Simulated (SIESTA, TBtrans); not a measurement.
# Transport through 17 atomic layers of GaAs(001), As-terminated, between Au(100) leads (relaxed at zero bias, lead layers held)

A study of how the conductance of 17 atomic layers of GaAs(001), As-terminated, between Au(100) leads (relaxed at zero bias, lead layers held) changes with the level of theory. The current runs along the third cell vector; the first and last atoms are layers of the leads.

Calculated with SIESTA 5.4.2 and TBtrans 5.4.2; PBE, numerical atomic orbitals (DZP), PseudoDojo norm-conserving files converted to PSML; other levels are named step by step, in the first sound run; inputs show where later runs differ.

## (1) The structure

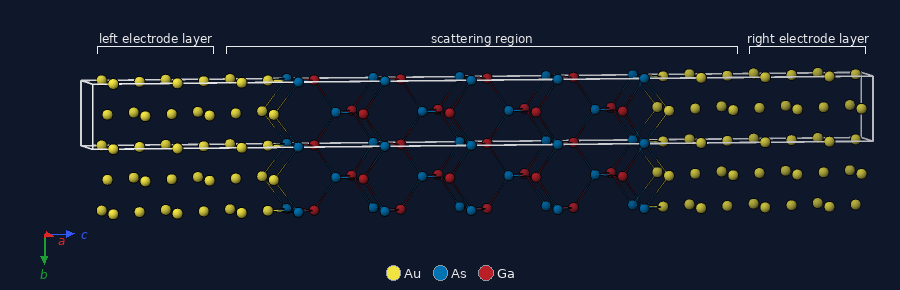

Start, viewed from the side, with the c axis across the page; gold yellow, arsenic blue, gallium red. 1×2×1 cells are drawn. Some periodic images of atoms are drawn too.

The cell holds 43 atoms: 26 Au, 9 As and 8 Ga. Its edges and angles: a = 4.170 Å, b = 4.170 Å, c = 50.696 Å, α = 90.0°, β = 90.0°, γ = 90.0°. Regions: left electrode layer, 8 atoms (8 Au); scattering region, 27 atoms (10 Au, 9 As and 8 Ga); right electrode layer, 8 atoms (8 Au). The structure's axis is c.

## (2) Relaxing the channel

The cell was put together by a script, and a conductance hangs on how the channel binds, so the channel relaxes first, in a cell of fixed length. The input lists the atoms that are held; the electrode layers are among them, since they must match the electrode run.

Input file RELAX.fdf:

```
SystemLabel RELAX
NumberOfAtoms 43
NumberOfSpecies 3
%block ChemicalSpeciesLabel
  1 79 Au
  2 33 As
  3 31 Ga
%endblock ChemicalSpeciesLabel
LatticeConstant 1.0 Ang
%block LatticeVectors
  4.170000 0.000000 0.000000
  0.000000 4.170000 0.000000
  0.000000 0.000000 50.695867
%endblock LatticeVectors
AtomicCoordinatesFormat Ang
%block AtomicCoordinatesAndAtomicSpecies
  0.000000 0.000000 1.042500 1
  2.085000 2.085000 1.042500 1
  2.085000 0.000000 3.127500 1
  0.000000 2.085000 3.127500 1
  0.000000 0.000000 5.212500 1
  2.085000 2.085000 5.212500 1
  2.085000 0.000000 7.297500 1
  0.000000 2.085000 7.297500 1
  0.000000 0.000000 9.382500 1
  2.085000 2.085000 9.382500 1
  2.085000 0.000000 11.467500 1
  0.000000 2.085000 11.467500 1
  0.000000 0.000000 13.070521 2
  2.085000 0.000000 14.474885 3
  2.085000 2.085000 15.879249 2
  0.000000 2.085000 17.283613 3
  0.000000 0.000000 18.687977 2
  2.085000 0.000000 20.092341 3
  2.085000 2.085000 21.496705 2
  0.000000 2.085000 22.901069 3
  0.000000 0.000000 24.305434 2
  2.085000 0.000000 25.709798 3
  2.085000 2.085000 27.114162 2
  0.000000 2.085000 28.518526 3
  0.000000 0.000000 29.922890 2
  2.085000 0.000000 31.327254 3
  2.085000 2.085000 32.731618 2
  0.000000 2.085000 34.135982 3
  0.000000 0.000000 35.540347 2
  2.085000 0.000000 37.143367 1
  0.000000 2.085000 37.143367 1
  0.000000 0.000000 39.228367 1
  2.085000 2.085000 39.228367 1
  2.085000 0.000000 41.313367 1
  0.000000 2.085000 41.313367 1
  0.000000 0.000000 43.398367 1
  2.085000 2.085000 43.398367 1
  2.085000 0.000000 45.483367 1
  0.000000 2.085000 45.483367 1
  0.000000 0.000000 47.568367 1
  2.085000 2.085000 47.568367 1
  2.085000 0.000000 49.653367 1
  0.000000 2.085000 49.653367 1
%endblock AtomicCoordinatesAndAtomicSpecies
XC.Functional GGA
XC.Authors PBE
PAO.BasisSize DZP
PAO.EnergyShift 0.01 Ry
PAO.SplitNorm 0.15
Mesh.Cutoff 200 Ry
ElectronicTemperature 1200 K
Spin non-polarized
MaxSCFIterations 100
SCF.MustConverge false
SCF.DM.Tolerance 0.001
SCF.H.Tolerance 0.01 eV
SCF.Mixer.Method Pulay
SCF.Mixer.Weight 0.1
SCF.Mixer.History 8
WriteMullikenPop 1
%block kgrid.MonkhorstPack
  3 0 0 0.0
  0 3 0 0.0
  0 0 1 0.0
%endblock kgrid.MonkhorstPack
MD.TypeOfRun Broyden
MD.Steps 14
MD.MaxForceTol 0.1 eV/Ang
MD.MaxDispl 0.15 Ang
Geometry.Must.Converge false
WriteForces true
WriteMDXmol true
%block Geometry.Constraints
  atom [1 -- 8]
  atom [36 -- 43]
%endblock Geometry.Constraints
```

Run with:

```bash
$ OMP_NUM_THREADS=1 mpirun -n 4 siesta RELAX.fdf > relax.out
```

What it wrote:

```text
[set-up: chosen lines alone; mixer, timer, moment and ruler lines and repeats of a warning are left out throughout]
                           *  WELCOME TO SIESTA  *
reinit: Reading from file RELAX.fdf
reinit: System Label: RELAX
Semicore shell(s) with  8 electrons included in the valence for Au
Semicore shell(s) with 10 electrons included in the valence for As
Semicore shell(s) with 10 electrons included in the valence for Ga
%block PAO.Basis                 # Define Basis set
# WARNING: This information might be incomplete!
Au                    5                    # Species label, number of l-shells
 n=5   0   1                         # n, l, Nzeta
   2.437
   1.000
 n=6   0   2                         # n, l, Nzeta
   6.130      4.444
   1.000      1.000
 n=5   1   1                         # n, l, Nzeta
   2.867
   1.000
 n=6   1   1                         # n, l, Nzeta
   6.130
   1.000
 n=5   2   2                         # n, l, Nzeta
   4.668      3.122
   1.000      1.000
As                    4                    # Species label, number of l-shells
 n=4   0   2                         # n, l, Nzeta
   4.878      3.442
   1.000      1.000
 n=4   1   2                         # n, l, Nzeta
   6.330      4.543
   1.000      1.000
 n=3   2   1                         # n, l, Nzeta
   2.547
   1.000
 n=4   2   1                         # n, l, Nzeta
   6.330
   1.000
Ga                    4                    # Species label, number of l-shells
 n=4   0   2                         # n, l, Nzeta
   5.761      4.135
   1.000      1.000
 n=4   1   2                         # n, l, Nzeta
   7.969      5.866
   1.000      1.000
 n=3   2   1                         # n, l, Nzeta
   3.094
   1.000
 n=4   2   1                         # n, l, Nzeta
   7.969
   1.000
%endblock PAO.Basis
siesta: System type = bulk
initatomlists: Number of atoms, orbitals, and projectors:     43   800   956
redata: Spin configuration                          = none
redata: Mesh Cutoff                                 =   200.0000 Ry
redata: Max. number of SCF Iter                     =      100
Total number of electrons:   733.000000
siesta: k-grid: Number of k-points = 5
  [ 1 -- 8 ]
  [ 36 -- 43 ]
                        Begin Broyden opt. move =      0
Attempting to read DM from file... Failed...
InitMesh: MESH = 36 x 36 x 432 = 559872
InitMesh: Mesh cutoff (required, used) =   200.000   200.689 Ry
[...]
iscf     Eharris(eV)        E_KS(eV)     FreeEng(eV)     dDmax    Ef(eV) dHmax(eV)
   scf:    1  -121685.316293  -138841.039698  -138842.505321  1.658023 -0.394849662.557681
   scf:    2  5561750.192922  1679286.411083  1679286.032235 48.132770-11.928985**********
   scf:    3   -62979.184078  -132389.039599  -132390.191180 49.008538 -0.593291572.845606
   scf:    4  -143192.651978  -145575.995765  -145576.817174 12.945697 -2.064452320.729664
   scf:    5  -147816.906553  -147316.201593  -147316.868400  0.856688 -2.092000 54.339131
   scf:    6  -147255.311077  -147333.935854  -147334.514990  0.393349 -2.014184 62.119849
   scf:    7  -147373.629756  -147385.906503  -147386.508931  0.152968 -2.012143 30.941078
   scf:    8  -147404.805507  -147410.913682  -147411.461087  0.316522 -2.100691 17.864270
   scf:    9  -147411.256300  -147414.699334  -147415.248680  0.156468 -2.127173 21.600854
   scf:   10  -147400.006098  -147412.204557  -147412.772879  0.239611 -2.201539 23.630326
   scf:   11  -147423.524971  -147418.761662  -147419.315096  0.057967 -2.274384 17.608668
   scf:   12  -147425.276384  -147422.641552  -147423.180813  0.036608 -2.322136 10.726886
[... 90 or more further cycles, with the geometry moves between them ...]
   scf:    1  -147410.127656  -147420.016628  -147420.522650  0.059065 -2.528379 17.600381
   scf:    2  1340023.501921   347862.869847   347862.292990 27.354760  1.617441**********
   scf:    3  -151213.428450  -147392.478323  -147392.959814 27.286664 -2.663820 46.000378
   scf:    4  -147427.178475  -147424.383138  -147424.889942  0.120436 -2.540999  5.733199
   scf:    5  -147424.093431  -147424.547013  -147425.051957  0.032851 -2.534522  4.605934
   scf:    6  -147424.863812  -147424.785300  -147425.292533  0.014249 -2.526524  3.175718
   scf:    7  -147424.914286  -147424.857019  -147425.364683  0.004716 -2.520848  2.294396
   scf:    8  -147424.903949  -147424.881637  -147425.389444  0.001776 -2.518275  1.976717
   scf:    9  -147424.958403  -147424.942030  -147425.450529  0.004039 -2.505061  0.308828
   scf:   10  -147424.942397  -147424.942328  -147425.451018  0.000929 -2.504969  0.265469
   scf:   11  -147424.943444  -147424.943405  -147425.452198  0.000672 -2.502803  0.023229
   scf:   12  -147424.943402  -147424.943407  -147425.452220  0.000273 -2.502612  0.009720
SCF Convergence by DM+H criterion
max |DM_out - DM_in|         :     0.0002734110
max |H_out - H_in|      (eV) :     0.0097197468
SCF cycle converged after 12 iterations
[...]
siesta: E_KS(eV) =          -147424.9434
[...]
Max    0.088662    constrained
[...]
outcoor: Relaxed atomic coordinates (Ang):
[...]
siesta: Final energy (eV):
siesta:  Band Struct. =  -22167.302138
siesta:       Kinetic =   62416.355134
siesta:       Hartree =  274707.903466
siesta:         Edftu =       0.000000
siesta:       Eso     =       0.000000
siesta:    Ext. field =       0.000000
siesta:         Exch. =  -27192.779971
siesta:         Corr. =   -1608.556819
siesta:     Bulk bias =       0.000000
siesta:   Exch.-corr. =  -28801.336790
siesta:  Ion-electron = -613909.696633
siesta:       Ion-ion =  158161.831417
siesta:       Ekinion =       0.000000
siesta: D3 dispersion =       0.000000
siesta:         Total = -147424.943407
siesta:         Fermi =      -2.502612
[...]
WARNING: BASIS_ENTHALPY and BASIS_HARRIS_ENTHALPY files are deprecated. They will be removed in future releases.
[...]
Job completed
Job completed
```

Elapsed: 7.2 min, on 4 MPI ranks of Arm Neoverse V2, shared host; peak memory 1.2 GiB.

Relaxation path:

| step | energy less that of the first step (eV) |
| --- | --- |
| 1 | 0.0000 |
| 2 | -0.0876 |
| 3 | -0.2782 |
| 4 | -0.3081 |
| 5 | -0.4017 |
| 6 | -0.4122 |
| 7 | -0.4206 |

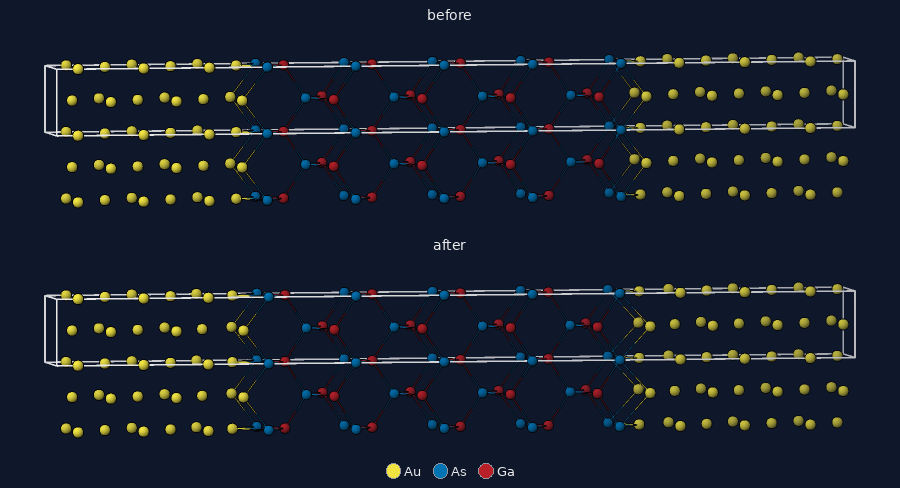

The structure before and after the relaxation, drawn at the same scale.

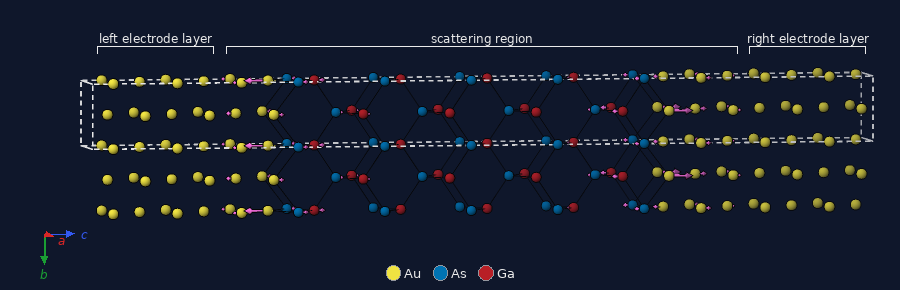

Displacements in the relaxation, exaggerated; the longest in the cell stands for 0.25 Å. 1×2×1 cells are drawn. Some periodic images of atoms are drawn too.

The atoms that moved most (Å):

| atom | dx | dy | dz | length |
| --- | --- | --- | --- | --- |
| Au11 | 0.000 | 0.000 | -0.249 | 0.249 |
| Au31 | 0.000 | 0.000 | 0.247 | 0.247 |
| Au33 | 0.000 | 0.000 | 0.098 | 0.098 |
| Ga14 | 0.000 | 0.000 | 0.094 | 0.094 |
| Ga28 | 0.000 | 0.000 | -0.091 | 0.091 |
| As13 | 0.000 | 0.000 | 0.085 | 0.085 |
| Au12 | 0.000 | 0.000 | 0.085 | 0.085 |
| As29 | 0.000 | 0.000 | -0.081 | 0.081 |

This step gave:

* free energy: -147425.4522 eV
* Fermi energy: -2.503 eV
* orbitals: 800
* largest force component on a free atom: 0.08866 eV/Å
* geometry steps: 8

The path lists 7 of the run's 8 geometries; the energy of the last one is missing from the table. From the first geometry to the last the energy changes by -0.431 eV.

## (3) Bulk run of the lead

This step: PBE, numerical atomic orbitals (DZP), PseudoDojo norm-conserving files converted to PSML; periodic bulk run (SIESTA 5.4.2).

System of this step: principal layer of the lead. The cell holds 8 atoms: 8 Au. Its edges and angles: a = 4.170 Å, b = 4.170 Å, c = 8.340 Å, α = 90.0°, β = 90.0°, γ = 90.0°. The structure's axis is c.

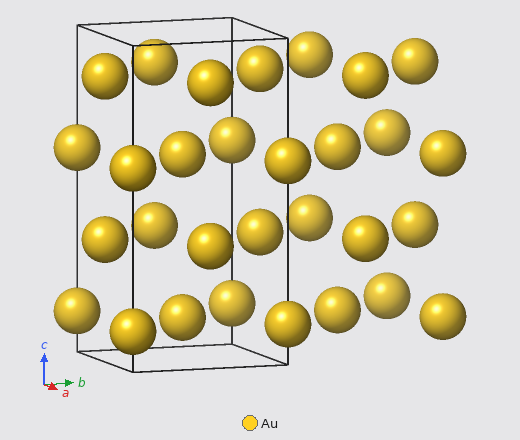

The cell of this step (gold yellow). 1×2×1 cells are drawn. Some periodic images of atoms are drawn too.

The half-infinite leads enter through self-energies, which come from the Hamiltonian of one bulk principal layer. This run also gives the lead's Fermi level, to which the junction is matched.

Input file ELEC.fdf:

```
SystemLabel ELEC
NumberOfAtoms 8
NumberOfSpecies 3
%block ChemicalSpeciesLabel
  1 79 Au
  2 33 As
  3 31 Ga
%endblock ChemicalSpeciesLabel
LatticeConstant 1.0 Ang
%block LatticeVectors
  4.170000 0.000000 0.000000
  0.000000 4.170000 0.000000
  0.000000 0.000000 8.340000
%endblock LatticeVectors
AtomicCoordinatesFormat Ang
%block AtomicCoordinatesAndAtomicSpecies
  0.000000 0.000000 1.042500 1
  2.085000 2.085000 1.042500 1
  2.085000 0.000000 3.127500 1
  0.000000 2.085000 3.127500 1
  0.000000 0.000000 5.212500 1
  2.085000 2.085000 5.212500 1
  2.085000 0.000000 7.297500 1
  0.000000 2.085000 7.297500 1
%endblock AtomicCoordinatesAndAtomicSpecies
XC.Functional GGA
XC.Authors PBE
PAO.BasisSize DZP
PAO.EnergyShift 0.01 Ry
PAO.SplitNorm 0.15
Mesh.Cutoff 300 Ry
ElectronicTemperature 300 K
Spin non-polarized
MaxSCFIterations 200
SCF.MustConverge true
SCF.DM.Tolerance 0.0001
SCF.H.Tolerance 0.001 eV
SCF.Mixer.Method Pulay
SCF.Mixer.Weight 0.05
SCF.Mixer.History 10
WriteMullikenPop 1
%block kgrid.MonkhorstPack
  6 0 0 0.0
  0 6 0 0.0
  0 0 12 0.0
%endblock kgrid.MonkhorstPack
Diag.ParallelOverK true
TS.HS.Save true
TS.DE.Save true
```

Run with:

```bash
$ OMP_NUM_THREADS=1 mpirun -n 4 siesta ELEC.fdf > periodic.lead.out
```

What it wrote:

```text
[set-up: chosen lines alone; mixer, timer, moment and ruler lines and repeats of a warning are left out throughout]
                           *  WELCOME TO SIESTA  *
reinit: Reading from file ELEC.fdf
reinit: System Label: ELEC
Semicore shell(s) with  8 electrons included in the valence for Au
Semicore shell(s) with 10 electrons included in the valence for As
Semicore shell(s) with 10 electrons included in the valence for Ga
%block PAO.Basis                 # Define Basis set
# WARNING: This information might be incomplete!
Au                    5                    # Species label, number of l-shells
 n=5   0   1                         # n, l, Nzeta
   2.437
   1.000
 n=6   0   2                         # n, l, Nzeta
   6.130      4.444
   1.000      1.000
 n=5   1   1                         # n, l, Nzeta
   2.867
   1.000
 n=6   1   1                         # n, l, Nzeta
   6.130
   1.000
 n=5   2   2                         # n, l, Nzeta
   4.668      3.122
   1.000      1.000
As                    4                    # Species label, number of l-shells
 n=4   0   2                         # n, l, Nzeta
   4.878      3.442
   1.000      1.000
 n=4   1   2                         # n, l, Nzeta
   6.330      4.543
   1.000      1.000
 n=3   2   1                         # n, l, Nzeta
   2.547
   1.000
 n=4   2   1                         # n, l, Nzeta
   6.330
   1.000
Ga                    4                    # Species label, number of l-shells
 n=4   0   2                         # n, l, Nzeta
   5.761      4.135
   1.000      1.000
 n=4   1   2                         # n, l, Nzeta
   7.969      5.866
   1.000      1.000
 n=3   2   1                         # n, l, Nzeta
   3.094
   1.000
 n=4   2   1                         # n, l, Nzeta
   7.969
   1.000
%endblock PAO.Basis
siesta: System type = bulk
initatomlists: Number of atoms, orbitals, and projectors:      8   152   200
redata: Spin configuration                          = none
redata: Mesh Cutoff                                 =   300.0000 Ry
redata: Max. number of SCF Iter                     =      200
Total number of electrons:   152.000000
siesta: k-grid: Number of k-points = 240
Attempting to read DM from file... Failed...
InitMesh: MESH = 48 x 48 x 90 = 207360
InitMesh: Mesh cutoff (required, used) =   300.000   321.851 Ry
[...]
iscf     Eharris(eV)        E_KS(eV)     FreeEng(eV)     dDmax    Ef(eV) dHmax(eV)
   scf:    1   -32185.910798   -32225.055074   -32225.065596  1.796731  0.693016 11.990292
   scf:    2   -32236.641173   -32230.953244   -32230.963551  0.103014  0.419524 10.613905
   scf:    3   -32260.927681   -32251.847213   -32251.854933  0.662901 -1.443272  0.136670
   scf:    4   -32251.781225   -32251.820534   -32251.828362  0.018868 -1.514937  0.263518
   scf:    5   -32251.868657   -32251.850413   -32251.858054  0.016492 -1.559256  0.049754
   scf:    6   -32251.846700   -32251.849534   -32251.857133  0.007368 -1.545263  0.079564
   scf:    7   -32251.851424   -32251.850924   -32251.858540  0.005021 -1.556453  0.006072
   scf:    8   -32251.850931   -32251.850928   -32251.858544  0.000086 -1.556121  0.004432
   scf:    9   -32251.850934   -32251.850932   -32251.858548  0.000234 -1.555548  0.000206
mix: Pulay -- inversion failed, > SVD [rank/size] 4 / 8
   scf:   10   -32251.850932   -32251.850932   -32251.858548  0.000015 -1.555529  0.000039
SCF Convergence by DM+H criterion
max |DM_out - DM_in|         :     0.0000152629
max |H_out - H_in|      (eV) :     0.0000392254
SCF cycle converged after 10 iterations
[...]
siesta: E_KS(eV) =           -32251.8509
[...]
Max    0.027534    constrained
[...]
siesta: Final energy (eV):
siesta:  Band Struct. =   -5007.517998
siesta:       Kinetic =    9241.663714
siesta:       Hartree =    5919.499755
siesta:         Edftu =       0.000000
siesta:       Eso     =       0.000000
siesta:    Ext. field =       0.000000
siesta:         Exch. =   -5336.336540
siesta:         Corr. =    -329.981033
siesta:     Bulk bias =       0.000000
siesta:   Exch.-corr. =   -5666.317573
siesta:  Ion-electron =  -22022.383013
siesta:       Ion-ion =  -19724.313815
siesta:       Ekinion =       0.000000
siesta: D3 dispersion =       0.000000
siesta:         Total =  -32251.850932
siesta:         Fermi =      -1.555529
[...]
WARNING: BASIS_ENTHALPY and BASIS_HARRIS_ENTHALPY files are deprecated. They will be removed in future releases.
[...]
Mulliken Atomic Populations:
Atom #   charge [q] valence [e]  Species
     1    -0.000000   19.000000  Au
     2    -0.000000   19.000000  Au
     3    -0.000000   19.000000  Au
     4    -0.000000   19.000000  Au
     5     0.000000   19.000000  Au
     6     0.000000   19.000000  Au
     7     0.000000   19.000000  Au
     8     0.000000   19.000000  Au
--------------------
 Total     0.000000
[...]
Job completed
Job completed
```

Elapsed: 15 s, on 4 MPI ranks; peak memory 0.8 GiB.

This step gave:

- free energy: -32251.8585 eV
- Fermi energy: -1.556 eV
- orbitals: 152
- largest coupling past the next principal layer: 0 eV

SIESTA lists orbital radii in bohr. The longest on the lead's atoms, 6.13 bohr, is 3.24 Å, so two such orbitals overlap up to 6.49 Å; the nearest atoms of layers two apart are 10.63 Å apart. The projectors of the pseudopotentials let the Hamiltonian reach a little farther than the overlap.

The open system couples each principal layer to its neighbours alone. The stored Hamiltonian has no element past the next layer.

(Part 1 of 3 ends here.)

[Logs are printed without paths, hosts, clocks, repeated set-up lines and the standing remarks that a program may print on its own settings, such as how far it seeks lower states.]

[Hosts, paths, dates, database ids (printed as entryN), source tags and the programs' standing remarks are cut or masked in the printed files.]

[The hand estimate by Mott's formula is printed only where it lies within 25 % of the full integral.]
